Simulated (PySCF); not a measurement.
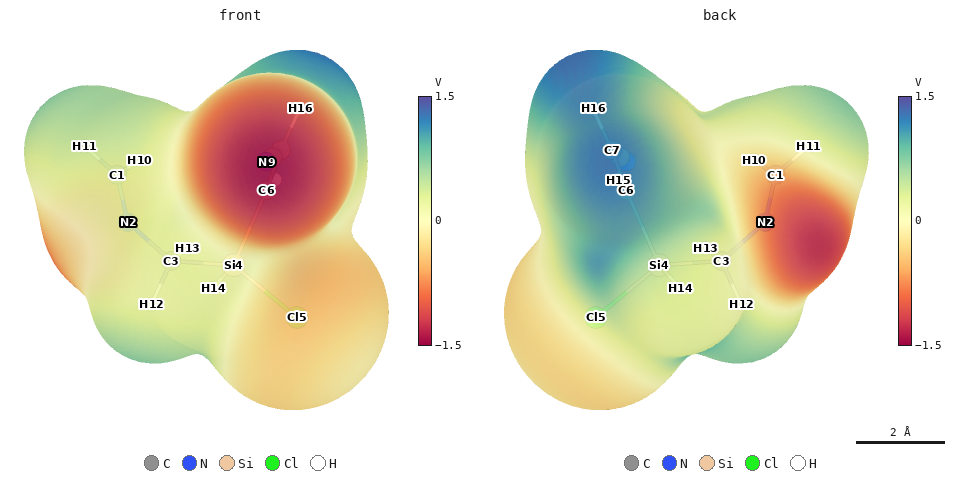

*C5H7ClN2Si. The electrostatic potential painted on the density surface at 0.001 e/bohr³, seen from the front and from behind; red is negative and blue positive.*

Geometry: GFN2-xTB.

Computed with PBE0/pcSseg-1, SCF density, gas phase, non-relativistic (PySCF 2.14.0).

```xyz
16

C     1.7529   -1.3480   -0.6702
N     1.6420   -0.1318   -0.9482
C     1.3351    0.8173    0.0708
Si   -0.3991    1.5494   -0.2848
Cl   -0.8637    2.8383    1.2023
C    -1.7299    0.1989   -0.3455
C    -1.8808   -0.8096    0.5168
C    -1.0370   -1.0312    1.6225
N    -0.3630   -1.2445    2.5259
H     1.6490   -1.7637    0.3378
H     1.9697   -2.0391   -1.4713
H     2.0669    1.6252   -0.0073
H     1.3945    0.3932    1.0850
H    -0.4216    2.2355   -1.5732
H    -2.4443    0.2580   -1.1571
H    -2.6785   -1.5390    0.4204
```

**Describe the electrostatic potential map.**

The most negative region (about −1.4 V) lies over N9, the most positive (about +1.3 V) over H16. N9 is a likely acceptor of a hydrogen bond.

Timing: the PBE0/pcSseg-1 NMR shielding run behind this (16 atoms in its input) took 81 s on one thread of Arm Neoverse N1, with a peak memory of 0.81 GiB. The host was shared, so the time is rough.
